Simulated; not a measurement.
## SrMnO3 (cubic perovskite) (Pm-3m): Hubbard U and Hund's J by constrained RPA

Wanted: the parameters of a Hubbard-Kanamori model for SrMnO3 (cubic perovskite) (Pm-3m).

Main program and level: unnamed code; non-magnetic LDA, then constrained RPA, plane waves, PAW.

## 1. The structure

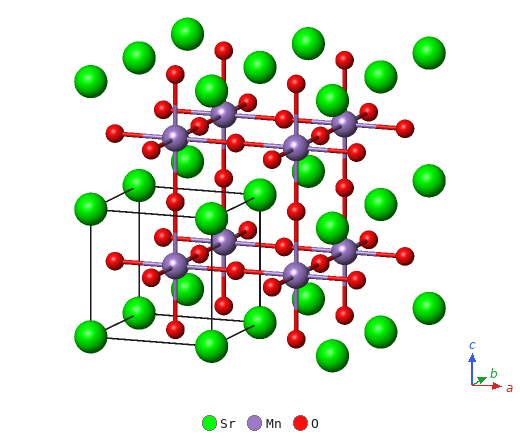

Start, viewed slightly off an axis; strontium green, manganese light purple, oxygen red. 2×2×2 cells are drawn. Some periodic images of atoms are drawn too.

Coordinates:

```cif
data_structure
_symmetry_space_group_name_H-M 'P 1'
_symmetry_Int_Tables_number 1
_cell_length_a 3.7035
_cell_length_b 3.7035
_cell_length_c 3.7035
_cell_angle_alpha 90.000
_cell_angle_beta 90.000
_cell_angle_gamma 90.000
_cell_volume 50.80
loop_
_atom_site_label
_atom_site_type_symbol
_atom_site_fract_x
_atom_site_fract_y
_atom_site_fract_z
_atom_site_occupancy
Sr1 Sr 0.00000 0.00000 0.00000 1
Mn2 Mn 0.50000 0.50000 0.50000 1
O3 O 0.50000 0.50000 0.00000 1
O4 O 0.50000 0.00000 0.50000 1
O5 O 0.00000 0.50000 0.50000 1
```

The structure was relaxed with LDA. The structure type comes from a generator and need not be one that this composition takes. The structure was generated from a model, not taken from a measurement. The runs that relaxed it are not among those shown. The program's search for lower electronic states was switched off, so nothing shows that the state found is the lowest. The default PAW set here is soft_2. Its files were made with PBE.

## 2. LDA bands and orbital weights

This step: DFT, LDA, plane waves, PAW.

Contents of input.yaml:

```yaml
crystal:
  lattice:
    - [0.0, -3.70351263, 0.0]
    - [0.0, 0.0, 3.70351263]
    - [-3.70351263, 0.0, 0.0]
  atoms:
    - { symbol: Sr, position: [0.0, 0.0, 0.0] }
    - { symbol: Mn, position: [0.5, 0.5, 0.5] }
    - { symbol: O, position: [0.5, 0.5, 0.0] }
    - { symbol: O, position: [0.5, 0.0, 0.5] }
    - { symbol: O, position: [0.0, 0.5, 0.5] }
kpoints:
  mp_grid: { grid: [6, 6, 6] }
  band_path:
    path:
      - [[0.0, 0.0, 0.0], [0.0, 0.5, 0.0], [0.5, 0.5, 0.0], [0.0, 0.0, 0.0], [0.5, 0.5, 0.5], [0.0, 0.5, 0.0]]
      - [[0.5, 0.5, 0.5], [0.5, 0.5, 0.0]]
    npoints: 10
hamiltonian:
  xc: lda
scf:
  occupations: { method: gaussian, width: 0.08 }
  n_extra_bands: 19
  max_iter: 150
  lower_state_search: "off"
output:
  eigenvalues: true
  forces: true
  stress: true
  fatbands: true
  write_density: true
  write_potential: true
  elf: true
  volumetric_format: npy
```

Started as:

```console
> dft run input.yaml --threads 8 --pin off --max-ram 14745MiB --backend cpu --events-out ev --progress --plain --runs-dir out
```

Numbers of over 12 decimals in the logs are rounded to 6 here.

Log:

```text
scf.n_extra_bands = 19 over 22 filled bands (N_el = 43.0): the run solves 41 bands
Engine: dft, aarch64-unknown-linux-gnu
Pseudopotentials: kind: paw
Pseudopotential: Sr, paw, valence charge 10, recommended cutoff 420 eV (normal), Sr.paw
Pseudopotential: Mn, paw, valence charge 15, recommended cutoff 420 eV (normal), Mn.paw
Pseudopotential: O, paw, valence charge 6, recommended cutoff 420 eV (normal), O.paw
Functional definition: SPW92
  exchange = slater_x
  correlation = pw_c
Crystal: 5 atoms, lattice volume = 50.797 Å³
Basis set: ecut = 420 eV, 1021 PW (Γ)
Bands: 41, of which v1, the nominal top of the filled ones, is band 22 counted from 1 (21 counted from 0)
Symmetry: 48 space group operations
Space group: Pm-3m (ITA 221), of the structure as read, at distance tolerance 3.7e-5 Å
k-points: 20 of 216
Non-local potential: Sr, projectors of the file, l = 0: 3, l = 1: 2, l = 2: 2
Non-local potential: Mn, projectors of the file, l = 0: 3, l = 1: 2, l = 2: 3, l = 3: 1
Non-local potential: O, projectors of the file, l = 0: 2, l = 1: 2, l = 2: 1
PAW form: soft (Blöchl's): semilocal exchange-correlation on the pseudo side does not see the compensation charge
PAW frozen core: Sr, regenerated for the run's functional, and the local potential with it (the file was generated under x = pbe(κ = 0.804, μ = 0.219515), c = pbe(β = 0.066725))
PAW frozen core: Mn, regenerated for the run's functional, and the local potential with it (the file was generated under x = pbe(κ = 0.804, μ = 0.219515), c = pbe(β = 0.066725))
PAW frozen core: O, regenerated for the run's functional, and the local potential with it (the file was generated under x = pbe(κ = 0.804, μ = 0.219515), c = pbe(β = 0.066725))
PAW one-centre angular grid: Sr, 110 points (default); XC on 64 Gauss nodes
PAW one-centre angular grid: Mn, 590 points (default); XC on 64 Gauss nodes
PAW one-centre angular grid: O, 110 points (default); XC on 64 Gauss nodes
Initial density: superposition of atomic densities (neutral atoms: chi_scale 0, normalization atom), corrected by the library's trained network
Initial wavefunctions: pseudopotential atomic-orbital guess
Functional: x = slater, c = lda
SCF iter   1: F=—  HF=-8955.129935 eV  |F-HF|=—  |Δ(HF+E_count)|=         —  Δρ=2.04e-2  dr2=1.87e-1  ethr=1.77e-3  ⟨swp⟩=7.8  Hψ=4015  notcnv=0  defer=176
preconditioner: auto → Kerker (q_TF=auto, 2.654 Å⁻¹)  [metal: Δε(μ)=0.028 eV  Ē_g=20.252 eV  σ=0.080 eV  W_gap=0.19  n_scr=18 (ndim 8)  ℏωp=29.9 eV  f_vac=0.000  D(μ)=10.55/eV (n_scr^D=202)]
SCF iter   2: F=—  HF=-8955.102213 eV  |F-HF|=—  |Δ(HF+E_count)|=   2.77e-2  Δρ=1.15e-2  dr2=6.60e-2  ethr=4.36e-4  ⟨swp⟩=1.9  Hψ=1082  notcnv=0  defer=202
SCF iter   3: F=—  HF=-8955.089593 eV  |F-HF|=—  |Δ(HF+E_count)|=   1.26e-2  Δρ=1.43e-3  dr2=5.40e-4  ethr=1.53e-4  ⟨swp⟩=2.1  Hψ=951  notcnv=0  defer=202
SCF iter   4: F=—  HF=-8955.089492 eV  |F-HF|=—  |Δ(HF+E_count)|=   1.01e-4  Δρ=4.04e-4  dr2=1.05e-4  ethr=1.26e-6  ⟨swp⟩=2.4  Hψ=892  notcnv=0  defer=202
SCF iter   5: F=—  HF=-8955.089470 eV  |F-HF|=—  |Δ(HF+E_count)|=   2.12e-5  Δρ=1.16e-4  dr2=1.59e-5  ethr=2.44e-7  ⟨swp⟩=1.4  Hψ=670  notcnv=0  defer=202
SCF iter   6: F=—  HF=-8955.089457 eV  |F-HF|=—  |Δ(HF+E_count)|=   1.36e-5  Δρ=3.67e-5  dr2=7.82e-7  ethr=3.70e-8  ⟨swp⟩=2.2  Hψ=824  notcnv=0  defer=202
SCF iter   7: F=-8955.089457 eV  HF=-8955.089457 eV  |F-HF|=1.69e-8  |Δ(HF+E_count)|=   1.37e-7  Δρ=7.66e-6  dr2=2.84e-8  ethr=2.33e-10  ⟨swp⟩=17.6  Hψ=6678  notcnv=0
SCF 1 converged in 7 iterations: F = -8955.089457 eV  dr2 = 2.84e-8
  greatest PAW one-centre occupation: 1.000 electrons in one spin orbital (limit 2), on the Mn atom at site 1 (counted from 0), in its partial waves of l = 0
NSCF: frozen V_eff on 62 k-points
SCF converged after 7 iterations
Free energy (F): -8955.089457 eV
Harris-Foulkes:  -8955.089457 eV  (|F-HF|=1.69e-8)
Internal energy: -8955.058117 eV  (E = F + TS)
E sigma→0 (E₀):  -8955.073787 eV
Entropy (-TS):   -0.031339 eV (-6.268 meV/atom)
Fermi energy:    12.953076 eV
--- Per-component energies (eV) ---
  E_band       = -247.879986
  E_kinetic    = 1081.176959
  E_local      = -3593.341134  (includes V_loc(G=0)·N_el)
  E_nonlocal   = 594.234138
  E_hartree    = 1351.605156
  E_xc         = -506.986758
  E_vxc        = -593.346732  (∫ρ·V_xc dr)
  E_paw        = -4273.654787  (= ΣΔE_a)
  E_vpaw       = -439.822061  (= ΣTr[D̂ρ^β])
  E_aug_tail   = 0.007568  (compensation charges beyond the density's cutoff)
  E_ewald      = -3609.068112
  E_core_change = 0.968853  (= ΣΔE_core)
  E_smearing   = -0.031339  (= −TS)
  E_closure    = -0.000000  (closes the sum)
  Σ components = -8955.089457   (vs F -8955.089457, Δ=0.00e0)
--- Forces (eV/Å), atoms counted from 1 ---
  atom   1  Sr     0.00000000    -0.00000000    -0.00000000
  atom   2  Mn    -0.00000000     0.00000000    -0.00000000
  atom   3  O     -0.00000000    -0.00000000     0.00000000
  atom   4  O     -0.00000000    -0.00000000     0.00000000
  atom   5  O     -0.00000000     0.00000000     0.00000000
  max |Σ_I F_I| component: 1.15e-28 eV/Å
--- Stress (GPa, compression-positive) ---
        0.106164       0.000000       0.000000
        0.000000       0.106164       0.000000
        0.000000       0.000000       0.106164
  P = ⅓ Tr σ = 0.1062 GPa (1.062 kbar)
--- Band table (eV; the first three rows and the last of 20) ---
  k-point 0: bands = [... 18 lower, 11.0899, 11.0899, 11.1555, 11.1555, 11.1555, 13.0039, 13.0039, 17.2459, ... 15 higher]
  k-point 1: bands = [... 18 lower, 10.8197, 10.8197, 11.1097, 12.0549, 12.0549, 13.0139, 14.0030, 17.7857, ... 15 higher]
  k-point 2: bands = [... 18 lower, 10.6208, 10.6208, 11.1499, 12.9463, 12.9463, 13.0266, 15.1575, 18.9683, ... 15 higher]
  k-point 19: bands = [... 18 lower, 11.5930, 11.5930, 13.6751, 13.6751, 13.6751, 17.6621, 17.6621, 19.3490, ... 15 higher]
```

Wall time 1.2 s (8 threads of Arm Neoverse V2, shared host); peak memory 0.4 GiB; 7.9 s of CPU time.

Numbers from this step:

- pressure: 0.1062 GPa

The electronic bands at the labelled points (eV, zero at the Fermi level):

```csv
point,band 18,band 19,band 20,band 21,band 22,band 23,band 24,band 25
Γ,-1.86,-1.86,-1.86,-1.80,-1.80,-1.80,0.05,0.05
X,-3.81,-2.42,-2.42,-1.78,0.08,0.35,0.35,2.64
M,-3.04,-3.04,-1.47,0.23,0.23,0.38,1.22,4.70
Γ,-1.86,-1.86,-1.86,-1.80,-1.80,-1.80,0.05,0.05
R,-1.36,-1.36,-1.36,0.72,0.72,0.72,4.71,4.71
X,-3.81,-2.42,-2.42,-1.78,0.08,0.35,0.35,2.64
jump to R,-1.36,-1.36,-1.36,0.72,0.72,0.72,4.71,4.71
M,-3.04,-3.04,-1.47,0.23,0.23,0.38,1.22,4.70
```

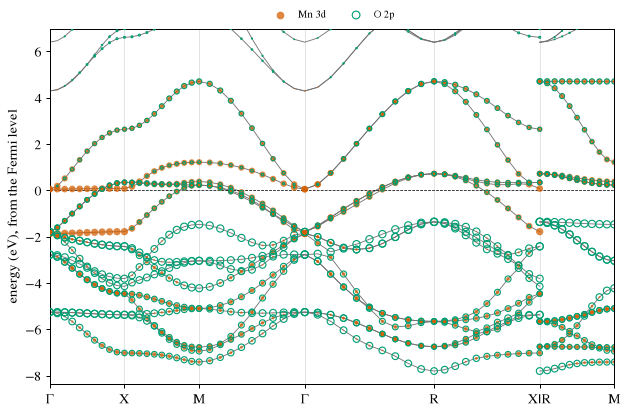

Electronic bands along the path; dots are coloured as in the legend, and their area grows with the weight.

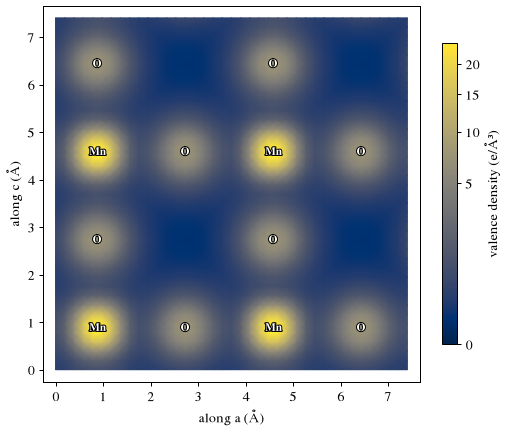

Valence density in the ac plane at fractional y = 0.500, with atoms of Mn and O within 0.2 Å of it. It is the smooth field of the valence electrons, not physical close to the nuclei. The map starts off the cell's origin, so that atoms lie inside it. The colour scale is stretched toward low values.

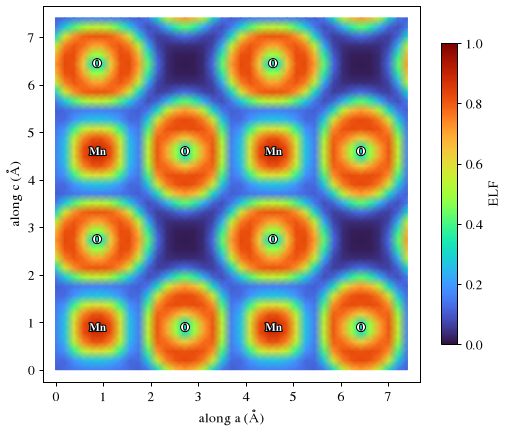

ELF in the ac plane at fractional y = 0.500, with atoms of Mn and O within 0.2 Å of it. It is the smooth field of the valence electrons, not physical close to the nuclei. The map starts off the cell's origin, so that atoms lie inside it.

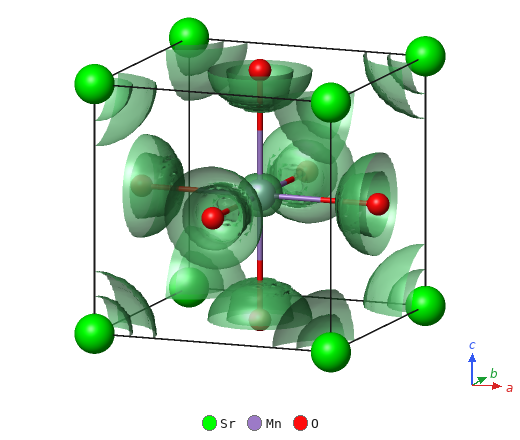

Surface of ELF = 0.8.

(Part 1 of 2 ends here.)

[Paths, hosts, dates, memory and timing lines, banners, echoed tables and standing remarks are left out of the program output.]

[Logs are printed without paths, hosts, clocks, repeated set-up lines and the standing remarks that a program may print on its own settings, such as how far it seeks lower states.]

[Runs of the session that timed out or met a known fault of the program may be left out.]

[Hosts, paths, dates, database ids (printed as entryN), source tags and the programs' standing remarks are cut or masked in the printed files.]
